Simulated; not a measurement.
# CaSi (CrB type): bands and what follows from them

What do the bands of CaSi (CrB type) imply? The runs give the Fermi surface and transport coefficients.

Method: DFT PBEsol, scalar-relativistic, plane waves, PAW.

1 further run of the same task is left out (set aside as unsound or not needed).

### Step 1. Starting point

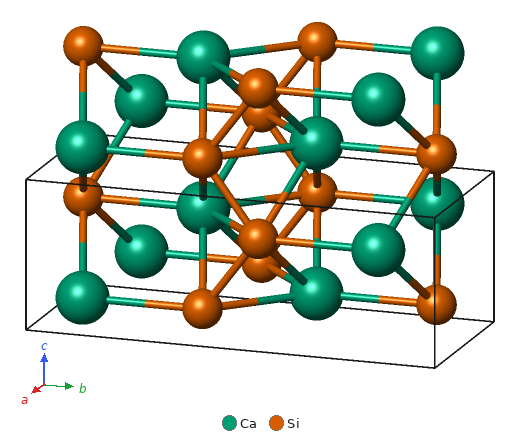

Start, viewed slightly off an axis; calcium teal, silicon orange. 1×1×2 cells are drawn. The cell drawn here is the conventional one.

As a file:

```xyz
4
Lattice="2.2751 -5.4285 0.0000 2.2751 5.4285 0.0000 0.0000 0.0000 3.9216" Properties=species:S:1:pos:R:3 pbc="T T T"
Ca    2.2751   -3.9267    0.9804
Ca    2.2751    3.9267    2.9412
Si    2.2751   -0.7414    0.9804
Si    2.2751    0.7414    2.9412
```

Origin of the cell: volume kept, shape and atoms relaxed. At PBEsol, an earlier run found -2.56 GPa for this cell of 24.217 Å³/atom (8×8×8 mesh), a metal on this mesh.

### Step 2. Bands on a fine mesh, Fermi surface

File input.yaml:

```yaml
crystal:
  lattice:
    - [2.2751406552, -5.4284870772, 0.0]
    - [2.2751406552, 5.4284870772, 0.0]
    - [0.0, 0.0, 3.9216160506]
  atoms:
    - { symbol: Ca, position: [0.8616716306, 0.1383283694, 0.25] }
    - { symbol: Ca, position: [0.1383283694, 0.8616716306, 0.75] }
    - { symbol: Si, position: [0.5682914427, 0.4317085573, 0.25] }
    - { symbol: Si, position: [0.4317085573, 0.5682914427, 0.75] }
basis:
  ecutwfc: 420
  ecutrho_ratio: 4
kpoints:
  mp_grid: { grid: [8, 8, 8] }
hamiltonian:
  xc: pbesol
scf:
  occupations: { method: gaussian, width: 0.05 }
output:
  forces: true
  stress: true
  eigenvalues: true
  eigenstates:
    nscf_kmesh: { grid: [10, 10, 12] }
    de_dk: true
    e_range: [-2.5, 2.5]
  write_density: true
  write_potential: true
  elf: true
  volumetric_format: npy
```

Launch:

```sh
$ dft run input.yaml --threads 4 --pin off --max-ram 9216MiB --backend cpu --events-out ev --progress --plain --runs-dir out
```

Output:

```text
Warning: RAYON_NUM_THREADS=4 ignored (pool sized by the plan → 4); use --threads N
Engine: dft, aarch64-unknown-linux-gnu
Pseudopotentials: kind: paw
Pseudopotential: Ca, paw, valence charge 10, recommended cutoff 420 eV (normal), Ca.paw
Pseudopotential: Si, paw, valence charge 4, recommended cutoff 420 eV (normal), Si.paw
Functional definition: PBEsol
  exchange = pbesol_x
  correlation = pbesol_c
Crystal: 4 atoms, lattice volume = 96.868 Å³
Basis set: ecut = 420 eV, 1885 PW (Γ), exchange–correlation on 80×80×54 points (8 copies of the dense FFT grid, shifted against one another)
Bands: 18, of which v1, the nominal top of the filled ones, is band 14 counted from 1 (13 counted from 0)
Symmetry: 8 space group operations
Space group: Cmcm (ITA 63), of the structure as read, at distance tolerance 4.6e-5 Å
k-points: 105 of 512
Non-local potential: Ca, projectors of the file, l = 0: 3, l = 1: 2, l = 2: 2
Non-local potential: Si, projectors of the file, l = 0: 2, l = 1: 2, l = 2: 2
PAW form: soft (Blöchl's): semilocal exchange-correlation on the pseudo side does not see the compensation charge
PAW frozen core: Ca, regenerated for the run's functional, and the local potential with it (the file was generated under x = pbe(κ = 0.804, μ = 0.2195149727645171), c = pbe(β = 0.06672455060314922))
PAW frozen core: Si, regenerated for the run's functional, and the local potential with it (the file was generated under x = pbe(κ = 0.804, μ = 0.2195149727645171), c = pbe(β = 0.06672455060314922))
PAW one-centre angular grid: Ca, 110 points (default); XC on 64 Gauss nodes
PAW one-centre angular grid: Si, 110 points (default); XC on 64 Gauss nodes
Initial density: superposition of atomic densities (neutral atoms: chi_scale 0, normalization atom), corrected by the library's trained network
Initial wavefunctions: pseudopotential atomic-orbital guess
Functional: x = pbesol(κ = 0.804, μ = 0.12345679012345678), c = pbesol(β = 0.046)
SCF iter   1: F=—  HF=-4832.768887 eV  |F-HF|=—  |Δ(HF+E_count)|=         —  Δρ=3.33e-3  dr2=2.78e-2  ethr=1.77e-3  ⟨swp⟩=8.4  Hψ=12089  notcnv=0
preconditioner: auto → Kerker (q_TF=auto, 2.218 Å⁻¹)  [metal: Δε(μ)=0.014 eV  Ē_g=5.580 eV  σ=0.050 eV  W_gap=0.15  n_scr=24 (ndim 8)  ℏωp=13.1 eV  f_vac=0.000  D(μ)=1.75/eV (n_scr^D=8)]
SCF iter   2: F=—  HF=-4832.764678 eV  |F-HF|=—  |Δ(HF+E_count)|=   4.21e-3  Δρ=1.97e-3  dr2=9.89e-3  ethr=9.94e-5  ⟨swp⟩=1.1  Hψ=2746  notcnv=0
SCF iter   3: F=—  HF=-4832.762332 eV  |F-HF|=—  |Δ(HF+E_count)|=   2.35e-3  Δρ=2.38e-4  dr2=7.03e-5  ethr=3.53e-5  ⟨swp⟩=2.0  Hψ=2483  notcnv=0
SCF iter   4: F=—  HF=-4832.762345 eV  |F-HF|=—  |Δ(HF+E_count)|=   1.36e-5  Δρ=8.97e-5  dr2=1.71e-5  ethr=2.51e-7  ⟨swp⟩=2.5  Hψ=2834  notcnv=0
SCF iter   5: F=—  HF=-4832.762344 eV  |F-HF|=—  |Δ(HF+E_count)|=   7.57e-7  Δρ=2.61e-5  dr2=1.50e-6  ethr=6.10e-8  ⟨swp⟩=2.3  Hψ=2434  notcnv=0
SCF iter   6: F=—  HF=-4832.762344 eV  |F-HF|=—  |Δ(HF+E_count)|=   2.86e-7  Δρ=8.40e-6  dr2=2.20e-7  ethr=5.35e-9  ⟨swp⟩=2.4  Hψ=3089  notcnv=0  defer=1
SCF iter   7: F=—  HF=-4832.762344 eV  |F-HF|=—  |Δ(HF+E_count)|=   3.50e-8  Δρ=3.13e-6  dr2=2.94e-8  ethr=7.86e-10  ⟨swp⟩=2.5  Hψ=2628  notcnv=0  defer=1
SCF iter   8: F=—  HF=-4832.762344 eV  |F-HF|=—  |Δ(HF+E_count)|=   6.53e-9  Δρ=5.74e-7  dr2=8.59e-10  ethr=1.05e-10  ⟨swp⟩=2.2  Hψ=2475  notcnv=0  defer=1
SCF iter   9: F=—  HF=-4832.762344 eV  |F-HF|=—  |Δ(HF+E_count)|=  1.66e-10  Δρ=2.15e-7  dr2=9.16e-11  ethr=3.07e-12  ⟨swp⟩=2.2  Hψ=3086  notcnv=0  defer=1
SCF iter  10: F=-4832.762344 eV  HF=-4832.762344 eV  |F-HF|=1.82e-12  |Δ(HF+E_count)|=  2.82e-11  Δρ=3.89e-8  dr2=2.01e-12  ethr=1.00e-12  ⟨swp⟩=6.0  Hψ=8313  notcnv=0
the search or the solves at the SCF's close seem to have found levels that the self-consistency loop had missed (the run counts 1). By its estimate they hold under 1e-12 electrons; where the run keeps them, the occupations were computed again with them
SCF 1 converged in 10 iterations: F = -4832.762344 eV  dr2 = 2.01e-12
NSCF: frozen V_eff on 217 k-points
SCF converged after 10 iterations
Free energy (F): -4832.762344 eV
Harris-Foulkes:  -4832.762344 eV  (|F-HF|=1.82e-12)
Internal energy: -4832.760140 eV  (E = F + TS)
E sigma→0 (E₀):  -4832.761242 eV
Entropy (-TS):   -0.002204 eV (-0.551 meV/atom)
Fermi energy:    7.350125 eV
--- Per-component energies (eV) ---
  E_band       = -268.783431
  E_kinetic    = 635.090650
  E_local      = -1581.911962  (includes V_loc(G=0)·N_el)
  E_nonlocal   = 180.602980
  E_hartree    = 532.727699
  E_xc         = -380.613503
  E_vxc        = -433.792454  (∫ρ·V_xc dr)
  E_paw        = -2671.069553  (= ΣΔE_a)
  E_vpaw       = -134.228047  (= ΣTr[D̂ρ^β])
  E_aug_tail   = 0.000001  (compensation charges beyond the density's cutoff)
  E_ewald      = -1547.887164
  E_core_change = 0.300710  (= ΣΔE_core)
  E_smearing   = -0.002204  (= −TS)
  E_closure    = -0.000000  (closes the sum)
  Σ components = -4832.762344   (vs F -4832.762344, Δ=0.00e0)
--- Forces (eV/Å), atoms counted from 1 ---
  atom   1  Ca     0.00000000    -0.00056809    -0.00000000
  atom   2  Ca     0.00000000     0.00056809     0.00000000
  atom   3  Si     0.00000000    -0.00227295     0.00000000
  atom   4  Si     0.00000000     0.00227295    -0.00000000
  max |Σ_I F_I| component: 0.00e0 eV/Å
--- Stress (GPa, compression-positive) ---
       -2.518349      -0.000000      -0.000000
       -0.000000      -2.571567      -0.000000
       -0.000000      -0.000000      -2.587480
  P = ⅓ Tr σ = -2.5591 GPa (-25.591 kbar)
--- Band table (eV; the first three rows and the last of 105) ---
  k-point 0: bands = ["-33.5262", "-33.4987", "-14.7579", "-14.6632", "-14.6370", "-14.6059", "-14.5671", "-14.5288", "-2.7489", "2.1152", "4.7504", "5.1100", "5.5641", "7.0593", "8.1280", "8.3346", "10.1261", "10.3324"]
  k-point 1: bands = ["-33.5245", "-33.4991", "-14.7497", "-14.6607", "-14.6365", "-14.6163", "-14.5725", "-14.5445", "-2.6018", "2.0934", "4.6236", "4.8715", "5.1729", "7.9548", "7.9688", "8.1361", "9.8143", "9.8582"]
  k-point 2: bands = ["-33.5197", "-33.5003", "-14.7270", "-14.6542", "-14.6400", "-14.6356", "-14.5888", "-14.5831", "-2.1663", "1.6715", "3.8884", "5.1841", "5.3590", "7.2874", "7.6989", "8.5263", "9.2240", "9.5818"]
  k-point 104: bands = ["-33.5075", "-33.5075", "-14.7407", "-14.7407", "-14.6399", "-14.6399", "-14.5687", "-14.5687", "-0.3505", "-0.3505", "3.9593", "3.9593", "6.2932", "6.2932", "8.4657", "8.4657", "9.7788", "9.7788"]
--- Fermi surface from the table of eigenstates, both spin states counted (twice the sheets' area in a run without spin) ---
  How far the three rows differ hints at the mesh's error and does not bound it.
  reading                E - E_F (eV)   area (Å⁻²)  resistivity times mean free path along x, y, z (Ω·m²), under one mean free path over the surface
  by tetrahedra                0.0170       11.644  2.6760e-15  4.1856e-15  1.8868e-15
  by the states' slopes        0.0154       11.684  2.8770e-15  4.2656e-15  1.7714e-15
  on every second point       -0.0111        8.094  3.8220e-15  4.6667e-15  3.1413e-15
```

Run time: 7.3 s. Hardware: 4 threads of Arm Neoverse V1, shared host; peak memory 0.53 GiB.

This gives: volume 24.217 Å³/atom, pressure -2.56 GPa, a metal on this mesh.

Bands that cross the Fermi level on the 10×10×12 mesh (edges cut at 2.5 eV from it):

```csv
spin,band,lowest (eV),highest (eV)
both,14,-2.09,0.44
both,15,-0.46,1.45
both,16,-0.21,2.01
```

The maps below are laid out on this run's own conventional cell (a, b, c = 4.550, 10.857, 3.922 Å).

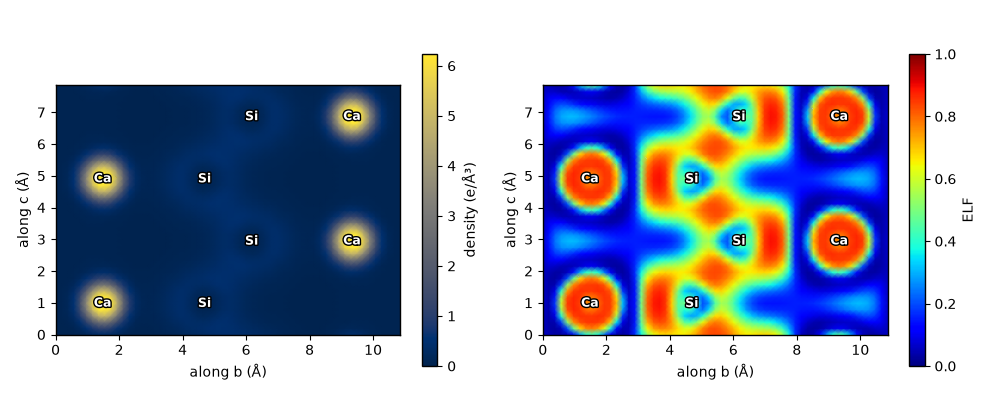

Density (left) and ELF (right) in a lattice plane of the grid's cell (edges 10.86 and 3.92 Å, at 0.000 of the third edge), which holds Ca and Si. Only atoms in the plane are labelled; the density scale stops at 6.23 e/Å³. Both are smooth fields of the valence electrons: close to the nuclei they are not physical.

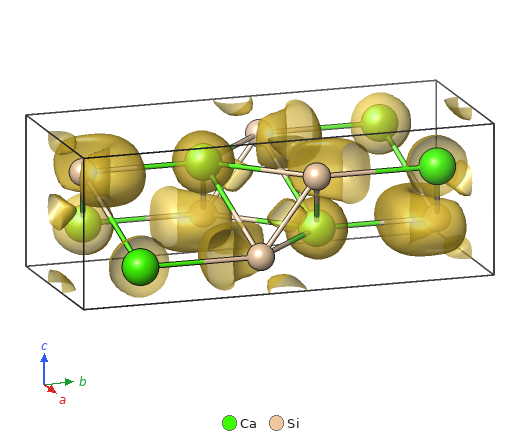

Surface of ELF = 0.77, drawn in one cell.

Maxima of ELF outside the ion cores: 0.90 beside Si, off the lines to its neighbours, 1.1 Å from Si; 0.83 on the Si–Si line, 1.2 Å from Si.

### Step 3. States of the whole zone by energy, transport at constant relaxation time

Edit input.yaml of step 2 so:

```diff
@@ -23,9 +23,2 @@
   eigenvalues: true
-  eigenstates:
-    nscf_kmesh: { grid: [10, 10, 12] }
-    de_dk: true
-    e_range: [-2.5, 2.5]
-  write_density: true
-  write_potential: true
-  elf: true
-  volumetric_format: npy
+  states_by_energy: { minimum_broadening: 0.05 }
```

Launch:

```sh
$ dft run input.yaml --threads 4 --pin off --max-ram 9216MiB --backend cpu --events-out ev --progress --plain --runs-dir out
```

Output:

```text
Warning: RAYON_NUM_THREADS=4 ignored (pool sized by the plan → 4); use --threads N
[... 7 set-up lines as earlier in the session ...]
Crystal: 4 atoms, lattice volume = 96.868 Å³
Basis set: ecut = 420 eV, 1885 PW (Γ), exchange–correlation on 80×80×54 points (8 copies of the dense FFT grid, shifted against one another)
Bands: 18, of which v1, the nominal top of the filled ones, is band 14 counted from 1 (13 counted from 0)
[... 2 set-up lines as earlier in the session ...]
k-points: 105 of 512
[... 10 set-up lines as earlier in the session ...]
SCF iter   1: F=—  HF=-4832.768887 eV  |F-HF|=—  |Δ(HF+E_count)|=         —  Δρ=3.33e-3  dr2=2.78e-2  ethr=1.77e-3  ⟨swp⟩=8.4  Hψ=12089  notcnv=0
preconditioner: auto → Kerker (q_TF=auto, 2.218 Å⁻¹)  [metal: Δε(μ)=0.014 eV  Ē_g=5.580 eV  σ=0.050 eV  W_gap=0.15  n_scr=24 (ndim 8)  ℏωp=13.1 eV  f_vac=0.000  D(μ)=1.75/eV (n_scr^D=8)]
SCF iter   2: F=—  HF=-4832.764678 eV  |F-HF|=—  |Δ(HF+E_count)|=   4.21e-3  Δρ=1.97e-3  dr2=9.89e-3  ethr=9.94e-5  ⟨swp⟩=1.1  Hψ=2746  notcnv=0
SCF iter   3: F=—  HF=-4832.762332 eV  |F-HF|=—  |Δ(HF+E_count)|=   2.35e-3  Δρ=2.38e-4  dr2=7.03e-5  ethr=3.53e-5  ⟨swp⟩=2.0  Hψ=2483  notcnv=0
SCF iter   4: F=—  HF=-4832.762346 eV  |F-HF|=—  |Δ(HF+E_count)|=   1.44e-5  Δρ=8.97e-5  dr2=1.71e-5  ethr=2.51e-7  ⟨swp⟩=2.5  Hψ=2830  notcnv=0
SCF iter   5: F=—  HF=-4832.762344 eV  |F-HF|=—  |Δ(HF+E_count)|=   1.55e-6  Δρ=2.61e-5  dr2=1.50e-6  ethr=6.10e-8  ⟨swp⟩=2.3  Hψ=2434  notcnv=0
SCF iter   6: F=—  HF=-4832.762344 eV  |F-HF|=—  |Δ(HF+E_count)|=   2.25e-7  Δρ=8.39e-6  dr2=2.20e-7  ethr=5.36e-9  ⟨swp⟩=2.4  Hψ=3087  notcnv=0  defer=1
SCF iter   7: F=-4832.762344 eV  HF=-4832.762344 eV  |F-HF|=1.70e-8  |Δ(HF+E_count)|=   3.49e-8  Δρ=3.13e-6  dr2=2.93e-8  ethr=3.57e-10  ⟨swp⟩=5.5  Hψ=8028  notcnv=0
SCF 1 converged in 7 iterations: F = -4832.762344 eV  dr2 = 2.93e-8
NSCF: frozen V_eff on 8 k-points
SCF converged after 7 iterations
Free energy (F): -4832.762344 eV
Harris-Foulkes:  -4832.762344 eV  (|F-HF|=1.70e-8)
Internal energy: -4832.760140 eV  (E = F + TS)
E sigma→0 (E₀):  -4832.761242 eV
Entropy (-TS):   -0.002204 eV (-0.551 meV/atom)
Fermi energy:    7.350133 eV
--- Per-component energies (eV) ---
  E_band       = -268.781848
  E_kinetic    = 635.090148
  E_local      = -1581.909918  (includes V_loc(G=0)·N_el)
  E_nonlocal   = 180.602885
  E_hartree    = 532.726078
  E_xc         = -380.613478
  E_vxc        = -433.792415  (∫ρ·V_xc dr)
  E_paw        = -2671.069402  (= ΣΔE_a)
  E_vpaw       = -134.227851  (= ΣTr[D̂ρ^β])
  E_aug_tail   = 0.000001  (compensation charges beyond the density's cutoff)
  E_ewald      = -1547.887164
  E_core_change = 0.300710  (= ΣΔE_core)
  E_smearing   = -0.002204  (= −TS)
  E_closure    = -0.000000  (closes the sum)
  Σ components = -4832.762344   (vs F -4832.762344, Δ=0.00e0)
--- Forces (eV/Å), atoms counted from 1 ---
  atom   1  Ca     0.00000000    -0.00042543    -0.00000000
  atom   2  Ca     0.00000000     0.00042543     0.00000000
  atom   3  Si     0.00000000    -0.00229607     0.00000000
  atom   4  Si     0.00000000     0.00229607    -0.00000000
  max |Σ_I F_I| component: 4.34e-19 eV/Å
--- Stress (GPa, compression-positive) ---
       -2.518137      -0.000000      -0.000000
       -0.000000      -2.571576      -0.000000
       -0.000000      -0.000000      -2.587596
  P = ⅓ Tr σ = -2.5591 GPa (-25.591 kbar)
--- Band table (eV; the first three rows and the last of 105) ---
  k-point 0: bands = ["-33.5261", "-33.4986", "-14.7578", "-14.6631", "-14.6369", "-14.6058", "-14.5670", "-14.5287", "-2.7489", "2.1152", "4.7504", "5.1100", "5.5641", "7.0593", "8.1280", "8.3345", "10.1261", "10.3325"]
  k-point 1: bands = ["-33.5243", "-33.4990", "-14.7496", "-14.6606", "-14.6364", "-14.6162", "-14.5724", "-14.5444", "-2.6018", "2.0933", "4.6236", "4.8715", "5.1729", "7.9548", "7.9688", "8.1361", "9.8143", "9.8582"]
  k-point 2: bands = ["-33.5196", "-33.5002", "-14.7269", "-14.6541", "-14.6399", "-14.6355", "-14.5887", "-14.5830", "-2.1663", "1.6714", "3.8884", "5.1840", "5.3590", "7.2875", "7.6989", "8.5264", "9.2240", "9.5818"]
  k-point 104: bands = ["-33.5074", "-33.5074", "-14.7405", "-14.7405", "-14.6398", "-14.6398", "-14.5686", "-14.5686", "-0.3505", "-0.3505", "3.9593", "3.9593", "6.2932", "6.2932", "8.4658", "8.4658", "9.7788", "9.7788"]
```

Wall time 70 s (4 threads of Arm Neoverse V1, shared host); peak memory 0.83 GiB.

In short: volume 24.217 Å³/atom, pressure -2.56 GPa, a metal on this mesh.

A script then sums the file of states by energy over Fermi windows, for rigid-band transport at a constant relaxation time τ. Negative carriers are holes, and the chemical potential counts from the run's Fermi level:

```csv
T (K),electrons added (10¹⁹ cm⁻³),chemical potential (eV),σ/τ xx (10²⁰/Ω m s),Seebeck xx (μV/K),Seebeck zz (μV/K),Lorenz xx (10⁻⁸ V²/K²)
600,0,0.004,1.68,23,-23,2.17
600,1,0.005,1.68,23,-23,2.17
600,-1,0.004,1.68,23,-23,2.17
600,10,0.009,1.66,23,-23,2.17
600,-10,-0.001,1.69,22,-23,2.18
600,100,0.053,1.53,31,-24,2.16
600,-100,-0.051,1.8,16,-22,2.24
900,0,-0.006,1.65,31,-36,2.09
900,1,-0.005,1.65,31,-36,2.09
900,-1,-0.006,1.65,31,-36,2.09
900,10,-0.001,1.64,32,-36,2.09
900,-10,-0.011,1.66,30,-36,2.10
900,100,0.044,1.52,39,-37,2.11
900,-100,-0.062,1.77,24,-36,2.13
```

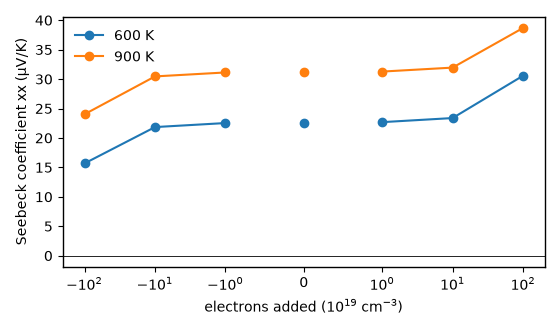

Seebeck coefficient against doping.

### Step 4. What came out

| quantity | value |
| --- | --- |
| Fermi-surface area, spins summed | 11.64 Å⁻² |
| resistivity × mean free path, xx and zz | 2.68, 1.89 × 10⁻¹⁵ Ω m² |
| largest S²σ/τ along x | at 900 K with 100 × 10¹⁹ cm⁻³ electrons, S = 39 μV/K |

On the fine mesh the Fermi surface has sheets from 3 bands. The area isn't converged in the mesh. Among the cases computed, S²σ/τ along x is largest at 900 K for electron doping of 100 × 10¹⁹ cm⁻³. That is the edge of the range tried, not a located peak.
